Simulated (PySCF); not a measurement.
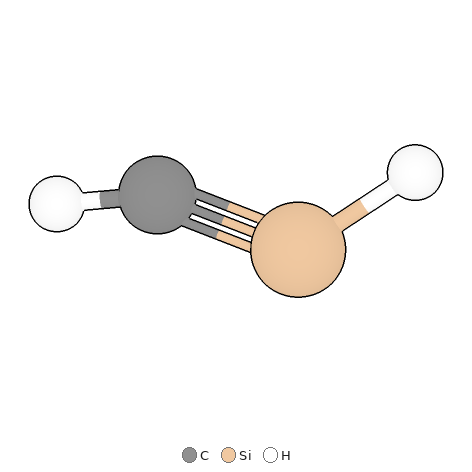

Figure made from data computed with PySCF.

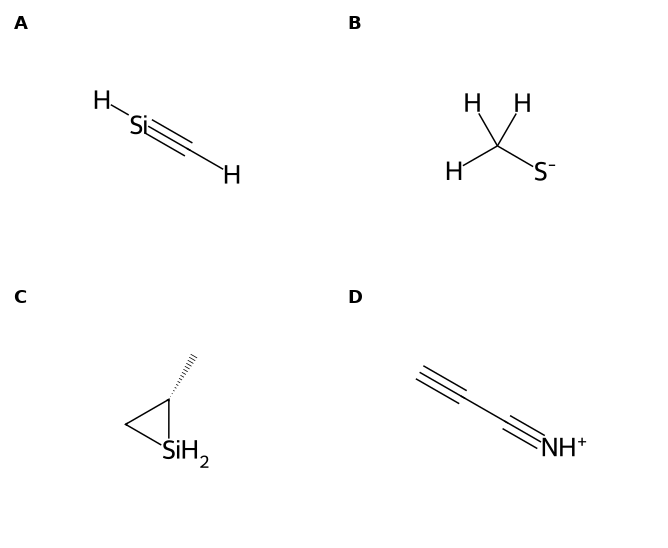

Which structural formula matches the 3D model?

A, `C#[SiH]`.

Timing: 4 timed runs behind this (inputs of 4 to 12 atoms) took 2.3 to 22 s of wall time each, on one thread (processor not recorded).
